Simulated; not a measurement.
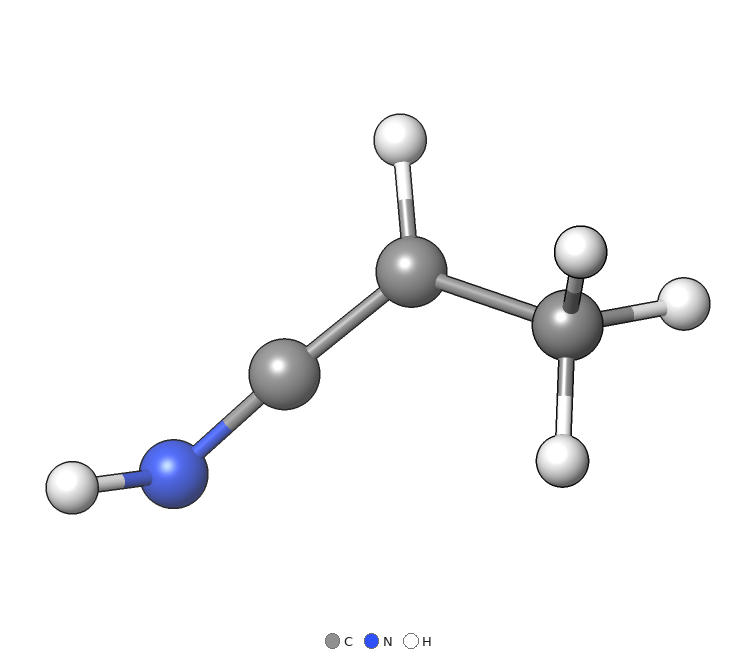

The computed structure is the end point of a PBE0-D4/def2-TZVP optimisation. No frequency run is at hand to confirm it as a minimum. Method: RKS PBE-D4/def2-TZVPP.

Q: What is the dispersion correction?

A: −12.4 kJ/mol.

Timing: the PBE-D4/def2-TZVPP run behind this (9 atoms in its input) took 1.8 s on 2 threads of Arm Neoverse V1. The host was shared, so the time is rough. The program was a development build.
